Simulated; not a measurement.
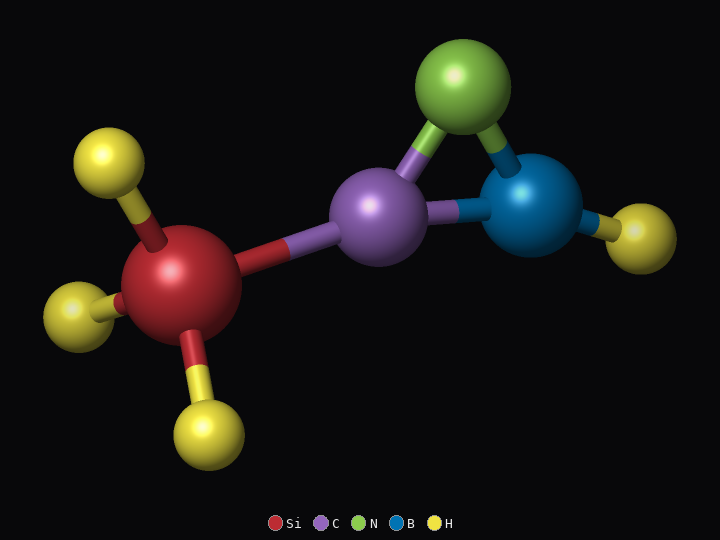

The picture comes from a calculation with the program.

A ball-and-stick model of a molecule.

Give the formula.

CH4BNSi, 8 atoms: 1 carbon, 4 hydrogen, 1 boron, 1 nitrogen and 1 silicon.

How many sets of symmetry-equivalent atoms are there?

7: 1 Si, 1 C, 1 N, 1 B, 2 H, 1 H, 1 H.

Count the bonded pairs by element.

3 Si–H, 1 C–Si, 1 C–N, 1 B–H, 1 B–N, 1 C–B. Sticks follow a distance rule.

Which point group does it belong to?

Cs.

The PBE0-D4/def2-TZVP run behind this (8 atoms in its input) needed 18 s of wall time on 2 threads of Arm Neoverse V2. The host was shared, and the program was a development build.
